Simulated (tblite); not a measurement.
C$_{7}$H$_{10}$NPSi: geometry relaxation

The run: geometry relaxation of C$_{7}$H$_{10}$NPSi, SMILES [SiH3]N=P12C=CC(C=C1)C=C2. Method and program: GFN2-xTB geometry optimisation, gas phase (tblite 0.8.0).

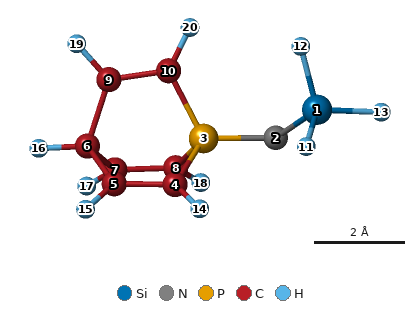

*The starting structure (ball-and-stick view, seen at a tilt; atoms are numbered from 1 in the order of the input).*

Bond lengths as drawn: C–C 1.35 to 1.57 Å, C–H 1.07 to 1.09 Å, C–P 1.71 to 1.73 Å, H–Si 1.48 to 1.49 Å, N–P 1.62 Å and N–Si 1.75 Å.

## Input file
```
{"job": {"kind": "relax", "xc": "GFN2-xTB", "basis": "xTB"}, "charge": 0, "multiplicity": 1}
Si     3.256500     0.008000    -0.044400
N      1.879500     1.088000    -0.031200
P      0.399500     0.428200    -0.001600
C     -0.043100    -0.481000    -1.388900
C     -1.347100    -0.860400    -1.250500
C     -2.090600    -0.348600     0.021000
C     -2.000800     1.215000     0.025400
C     -0.737900     1.734300     0.019400
C     -1.308300    -0.872500     1.282500
C     -0.011100    -0.501200     1.377700
H      3.225000    -0.838900    -1.265100
H      3.255600    -0.850500     1.171000
H      4.495300     0.811900    -0.046300
H      0.591700    -0.757000    -2.218100
H     -1.867200    -1.443500    -1.993800
H     -3.128700    -0.683500     0.047900
H     -2.892400     1.822200     0.046400
H     -0.517500     2.779100     0.016600
H     -1.812700    -1.466000     2.033300
H      0.649300    -0.773200     2.195800
```

The first line tells a small driver script what to run in tblite; the rest is the geometry in Å.

Command:
```bash
OMP_NUM_THREADS=1 python <driver script> task.json out
```

## What the program printed
```
step      E/eV     max force
  0    -739.31610    7.713
  1    -739.87198    4.480
  2    -740.08558    0.869
  3    -740.15013    0.886
  4    -740.22410    0.567
  5    -740.24979    0.440
  6    -740.27897    0.249
  7    -740.28780    0.161
  8    -740.29294    0.131
  9    -740.29709    0.158
 10    -740.29983    0.130
 11    -740.30202    0.122
 12    -740.30449    0.118
 13    -740.30715    0.105
 14    -740.30888    0.119
 15    -740.31002    0.104
 16    -740.31122    0.080
 17    -740.31297    0.109
 18    -740.31508    0.114
 19    -740.31713    0.120
 20    -740.31889    0.125
 21    -740.32030    0.116
 22    -740.32136    0.070
 23    -740.32218    0.070
 24    -740.32299    0.080
 25    -740.32429    0.117
 26    -740.32659    0.169
 27    -740.32959    0.174
 28    -740.33210    0.122
 29    -740.33383    0.083
 30    -740.33544    0.119
 31    -740.33766    0.157
 32    -740.34055    0.156
 33    -740.34307    0.117
 34    -740.34469    0.081
 35    -740.34584    0.077
 36    -740.34699    0.076
 37    -740.34813    0.076
 38    -740.34893    0.054
 39    -740.34944    0.048
 40    -740.34994    0.047
 41    -740.35056    0.057
 42    -740.35116    0.054
 43    -740.35154    0.033
 44    -740.35175    0.029
 45    -740.35191    0.030
 46    -740.35207    0.033
 47    -740.35218    0.021
 48    -740.35223    0.014
 49    -740.35226    0.013
 50    -740.35229    0.012
 51    -740.35232    0.011
 52    -740.35234    0.009
```

## Trajectory as extended XYZ (Å, eV, eV/Å), 5 of the 53 frames kept, from step=0 to step=52
```
20
Properties=species:S:1:pos:R:3:forces:R:3 step=0 energy=-739.31610
Si    3.2565    0.0080   -0.0444   -0.5850   0.5740   0.0290
N     1.8795    1.0880   -0.0312   -0.7490  -1.1840   0.0840
P     0.3995    0.4282   -0.0016    6.8530   3.5270  -0.2840
C    -0.0431   -0.4810   -1.3889   -3.1040  -2.1270  -1.0480
C    -1.3471   -0.8604   -1.2505    0.9760   0.8140   0.4250
C    -2.0906   -0.3486    0.0210    1.0260   0.1260   0.1860
C    -2.0008    1.2150    0.0254    1.7090  -0.2880   0.0550
C    -0.7379    1.7343    0.0194   -3.6490  -0.2530   0.0150
C    -1.3083   -0.8725    1.2825    0.3630   0.6960  -0.6390
C    -0.0111   -0.5012    1.3777   -2.4570  -2.0680   1.4770
H     3.2250   -0.8389   -1.2651    0.1060  -0.0330   0.2470
H     3.2556   -0.8505    1.1710    0.0780  -0.0170  -0.2680
H     4.4953    0.8119   -0.0463   -0.3750  -0.0780  -0.0100
H     0.5917   -0.7570   -2.2181   -0.0040   0.1410   0.1800
H    -1.8672   -1.4435   -1.9938   -0.2240   0.0180   0.1640
H    -3.1287   -0.6835    0.0479    0.1140   0.0170  -0.0590
H    -2.8924    1.8222    0.0464   -0.0750  -0.2860  -0.0210
H    -0.5175    2.7791    0.0166    0.2700   0.1650   0.0070
H    -1.8127   -1.4660    2.0333   -0.1830   0.0960  -0.2360
H     0.6493   -0.7732    2.1958   -0.0900   0.1620  -0.3040
20
Properties=species:S:1:pos:R:3:forces:R:3 step=13 energy=-740.30715
Si    3.3212    0.0124   -0.0437   -0.0400   0.0560   0.0010
N     1.9976    1.1265   -0.0246    0.0110  -0.0280   0.0030
P     0.5568    0.5276   -0.0061   -0.0230  -0.0230  -0.0130
C    -0.0899   -0.5108   -1.3621    0.0480   0.0250   0.0430
C    -1.3631   -0.8341   -1.2079   -0.0070  -0.0130  -0.0460
C    -2.0776   -0.3375    0.0265    0.0130  -0.0010   0.0040
C    -1.9855    1.1732    0.0301   -0.0520   0.0410   0.0160
C    -0.7883    1.7365    0.0172    0.1030   0.0190  -0.0050
C    -1.3289   -0.8441    1.2368   -0.0270  -0.0190   0.0390
C    -0.0521   -0.5221    1.3580    0.0640   0.0320  -0.0390
H     3.2728   -0.8730   -1.2150    0.0800  -0.0320  -0.0590
H     3.2961   -0.8850    1.1194    0.0820  -0.0340   0.0570
H     4.5088    0.8519   -0.0504    0.0150   0.0310  -0.0010
H     0.5369   -0.7855   -2.1977   -0.0430   0.0070   0.0570
H    -1.9315   -1.4227   -1.9088   -0.0320  -0.0500  -0.0460
H    -3.1148   -0.6697    0.0398   -0.0460   0.0060   0.0000
H    -2.9152    1.7177    0.0462   -0.0340   0.0630  -0.0030
H    -0.5702    2.7928    0.0183   -0.0360  -0.0380   0.0000
H    -1.8764   -1.4402    1.9481   -0.0340  -0.0450   0.0420
H     0.5982   -0.8034    2.1730   -0.0440   0.0040  -0.0510
20
Properties=species:S:1:pos:R:3:forces:R:3 step=26 energy=-740.32659
Si    3.3835    0.0137   -0.0441    0.0610  -0.0540  -0.0050
N     2.0037    1.0469   -0.0236   -0.0400   0.1140   0.0010
P     0.5443    0.5037   -0.0066    0.0050   0.0430   0.0130
C    -0.1234   -0.5158   -1.3554   -0.1210  -0.1150  -0.0260
C    -1.3998   -0.8339   -1.2066   -0.0270  -0.0030   0.0370
C    -2.1143   -0.3214    0.0264   -0.0060   0.0510  -0.0010
C    -1.9950    1.1907    0.0294    0.0720  -0.0080   0.0280
C    -0.7849    1.7352    0.0177   -0.1190  -0.0390  -0.0120
C    -1.3674   -0.8427    1.2362    0.0030  -0.0140  -0.0280
C    -0.0864   -0.5288    1.3513   -0.1110  -0.0940   0.0260
H     3.4286   -0.8662   -1.2241   -0.0010   0.0090   0.0030
H     3.4547   -0.8799    1.1241   -0.0010   0.0080  -0.0010
H     4.5103    0.9344   -0.0511    0.0270   0.0600   0.0000
H     0.5081   -0.8139   -2.1746    0.0190  -0.0150  -0.0670
H    -1.9661   -1.4403   -1.8974    0.0070   0.0310  -0.0080
H    -3.1620   -0.6339    0.0401    0.1020   0.0230  -0.0060
H    -2.9155    1.7570    0.0485    0.0680  -0.0150  -0.0120
H    -0.5792    2.7925    0.0180    0.0610  -0.0020   0.0030
H    -1.9133   -1.4553    1.9379   -0.0010   0.0360   0.0020
H     0.5688   -0.8313    2.1508    0.0020  -0.0160   0.0530
20
Properties=species:S:1:pos:R:3:forces:R:3 step=39 energy=-740.34944
Si    3.4851    0.0845   -0.0461    0.0050  -0.0090   0.0000
N     1.9928    0.9461   -0.0243    0.0070  -0.0140   0.0070
P     0.5408    0.3897   -0.0053   -0.0030   0.0140  -0.0110
C    -0.1838   -0.5973   -1.3616    0.0280  -0.0240   0.0140
C    -1.4747   -0.8434   -1.2064    0.0030   0.0000  -0.0090
C    -2.1563   -0.2973    0.0269   -0.0070  -0.0100   0.0080
C    -1.9616    1.2052    0.0280   -0.0220   0.0070   0.0370
C    -0.7266    1.6792    0.0179    0.0030   0.0310  -0.0170
C    -1.4427   -0.8519    1.2384    0.0100  -0.0170   0.0000
C    -0.1473   -0.6106    1.3599    0.0310   0.0000  -0.0100
H     3.6362   -0.7771   -1.2275   -0.0140   0.0050  -0.0280
H     3.6668   -0.7912    1.1206   -0.0180   0.0040   0.0280
H     4.4820    1.1488   -0.0505    0.0120   0.0230  -0.0020
H     0.4144   -0.9052   -2.2042    0.0200  -0.0330   0.0200
H    -2.0754   -1.4061   -1.9042   -0.0110   0.0120  -0.0130
H    -3.2146   -0.5559    0.0409   -0.0330  -0.0070  -0.0040
H    -2.8469    1.8206    0.0458   -0.0240   0.0080  -0.0110
H    -0.4434    2.7178    0.0170    0.0120   0.0260   0.0030
H    -2.0233   -1.4225    1.9471   -0.0160   0.0230   0.0090
H     0.4734   -0.9227    2.1846    0.0160  -0.0400  -0.0210
20
Properties=species:S:1:pos:R:3:forces:R:3 step=52 energy=-740.35234
Si    3.4921    0.0942   -0.0461    0.0050   0.0050   0.0000
N     1.9908    0.9388   -0.0223    0.0070   0.0030  -0.0010
P     0.5399    0.3806   -0.0059    0.0040  -0.0010   0.0010
C    -0.1846   -0.6143   -1.3560   -0.0030   0.0000  -0.0010
C    -1.4803   -0.8407   -1.2070    0.0010  -0.0020   0.0030
C    -2.1600   -0.2921    0.0275   -0.0030   0.0030  -0.0020
C    -1.9600    1.2100    0.0311    0.0010   0.0050  -0.0030
C    -0.7221    1.6772    0.0162   -0.0010  -0.0010   0.0010
C    -1.4476   -0.8505    1.2389    0.0010  -0.0060  -0.0060
C    -0.1483   -0.6255    1.3548   -0.0050   0.0000   0.0020
H     3.6462   -0.7592   -1.2340   -0.0040   0.0000   0.0010
H     3.6747   -0.7740    1.1270   -0.0020   0.0000  -0.0010
H     4.4784    1.1708   -0.0519   -0.0050  -0.0020   0.0010
H     0.4174   -0.9425   -2.1883    0.0010  -0.0020   0.0000
H    -2.0873   -1.3903   -1.9103    0.0020  -0.0050   0.0040
H    -3.2200   -0.5474    0.0404   -0.0020   0.0020   0.0010
H    -2.8443    1.8281    0.0450   -0.0020   0.0050   0.0010
H    -0.4301    2.7142    0.0167    0.0030   0.0010   0.0000
H    -2.0358   -1.4064    1.9532    0.0020  -0.0040  -0.0020
H     0.4756   -0.9603    2.1681    0.0010  -0.0020   0.0000
```

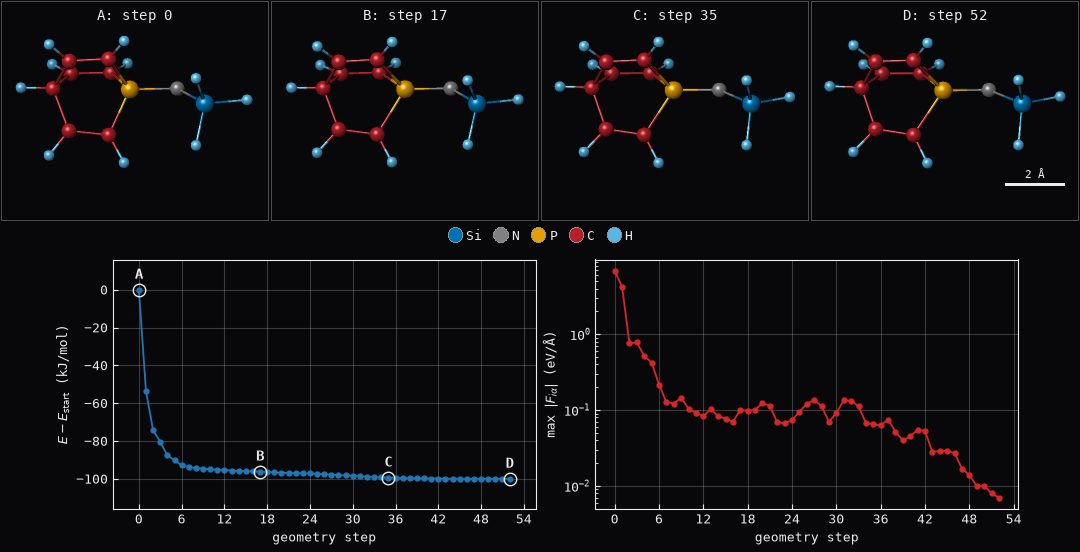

*Frames of the relaxation (ball-and-stick view, seen at a tilt) above the curves, on which the letters mark them (steps are counted from 0).*

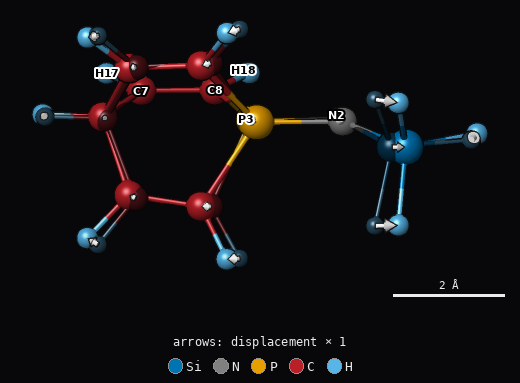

*Start (faint) and end (solid) with the displacements as white arrows, at true length (ball-and-stick view, seen at a tilt). The two geometries are laid on each other by the best rigid fit.*

The largest moves after the best rigid fit, 0.43 Å, are those of H11 and H12. By element the largest moves are H 0.43 Å, Si 0.25 Å, C 0.20 Å, N 0.18 Å, P 0.15 Å. Among the contacts that change: P3–C10 1.713 → 1.827 Å, P3–C4 1.717 → 1.827 Å, P3–C8 1.732 → 1.810 Å, N2–P3 1.621 → 1.555 Å. Among the angles that change: C4–P3–C10 107.5° → 95.8°, Si1–N2–P3 117.9° → 129.6°, N2–P3–C4 115.9° → 123.9°. Over 52 geometry steps the energy falls by 100.0 kJ/mol. The largest force component goes from 6.9 to 0.007 eV/Å. (Atoms are counted from 1 in the order of the input.)

## Key numbers

- outcome: converged
- total energy: −740.3523 eV
- hardware: 1 CPU thread, shared host
- wall time: 0.71 s
- peak memory: 0.18 GiB

Hardware used: one thread of Intel Xeon Platinum 8375C. The machine was shared with other jobs.
